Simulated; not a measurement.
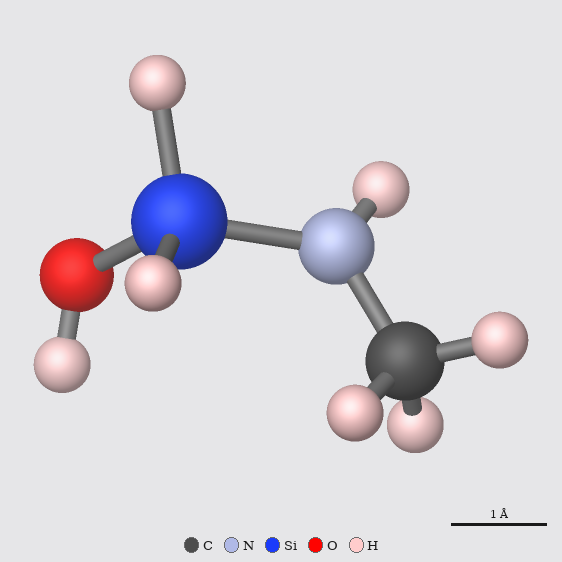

Ball-and-stick drawing of a structure. Every bond is drawn as one stick, whatever its order.

The geometry was computed by an optimisation with PBE0-D4/def2-TZVP.

Identify the structure.

It has 11 atoms: 1 carbon, 7 hydrogen, 1 nitrogen, 1 oxygen and 1 silicon (CH₇NOSi). As SMILES it reads `CN[SiH2]O`. It has no ring. Among its groups: Si–H bond, Si–O bond, Si–N bond. This geometry has C1 symmetry. Coordination, clear cases only: 1 C tetrahedral; 1 Si tetrahedral; 1 O bent.

The parts below concern this one geometry. Atoms keep their numbers from picture to picture.

**Geometry**

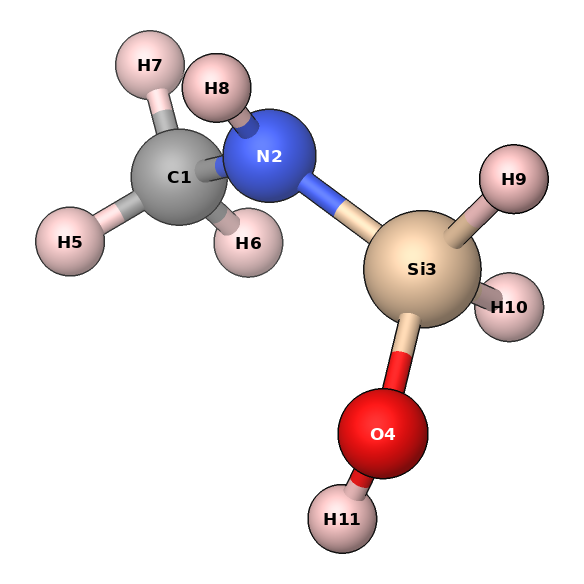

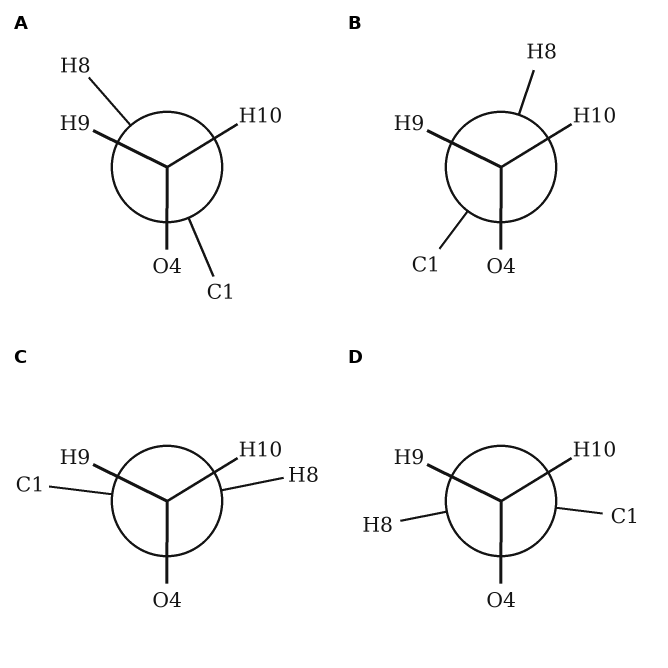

Atoms fade into the background with distance from the viewer. Bonds that would overlap in a projection are set slightly apart.

> Which Newman projection shows the view along Si3–N2, with Si3 in front?

D. The torsion angle O4–Si3–N2–C1 is −83°, about perpendicular.

**Levels of theory compared**

Program: an electronic-structure code.

Tabulate dipole (D), HOMO energy (eV) at these levels: B3LYP-D4/def2-TZVPP; PBE-D4/def2-TZVPP; r2SCAN-D4/def2-TZVPP; ωB97M-V/def2-TZVPP.

```tsv
level	dipole (D)	HOMO energy (eV)
B3LYP-D4/def2-TZVPP	2.02	−6.75
PBE-D4/def2-TZVPP	2.00	−5.60
r2SCAN-D4/def2-TZVPP	2.02	−5.86
ωB97M-V/def2-TZVPP	2.03	−9.35
```

**Vibrations**

Harmonic vibrations computed with RKS PBE0-D4/def2-TZVP at a stationary point of the same level.

> How many vibrational modes are there, and where do they lie?

27 modes: 73, 145, 200, 283, 324, 440, 615, 753, 803, 867, 900, 926, 941, 1106, 1145, 1166, 1418, 1458, 1485, 1519, 2204, 2259, 3009, 3067, 3107, 3624, 3926 cm⁻¹.

**Charges**

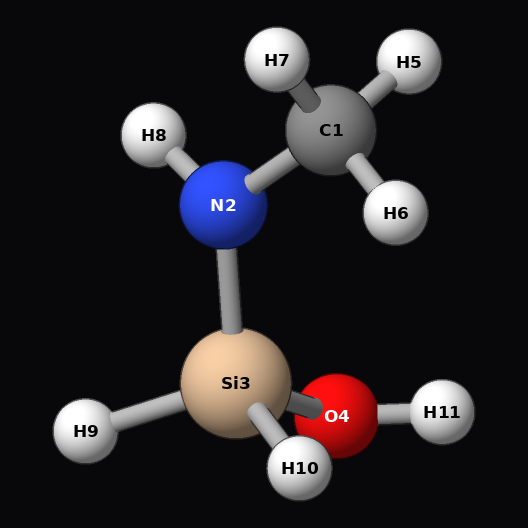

The questions are on Mulliken charges. Level of theory: RKS B3LYP-D4/def2-TZVPP.

List the Mulliken charges.

```json
{"atom": "C1", "value (e)": "−0.17"}
{"atom": "N2", "value (e)": "−0.31"}
{"atom": "Si3", "value (e)": "0.49"}
{"atom": "O4", "value (e)": "−0.39"}
{"atom": "H5", "value (e)": "0.10"}
{"atom": "H6", "value (e)": "0.08"}
{"atom": "H7", "value (e)": "0.10"}
{"atom": "H8", "value (e)": "0.12"}
{"atom": "H9", "value (e)": "−0.09"}
{"atom": "H10", "value (e)": "−0.11"}
{"atom": "H11", "value (e)": "0.18"}
```

Mulliken values depend strongly on the basis set and can even reverse the polarity of a bond.

Wall-clock times with 11 atoms in the input: PBE-D4/def2-TZVPP single point, 2.7 s; B3LYP-D4/def2-TZVPP single point, 4.7 s; r2SCAN-D4/def2-TZVPP single point, 5.5 s; wB97M-V/def2-TZVPP single point, 13 s; PBE0-D4/def2-TZVP relaxation, 34 s; PBE0-D4/def2-TZVP vibrational analysis, 2.4 min. They ran on 2 threads of Arm Neoverse V2. Launch command: `dft run in.yaml --threads 2 --pin off --events-out ev --progress --plain --max-ram 4352MiB`. Each time covers all that its run computed. The hosts were shared, and the program was a development build.
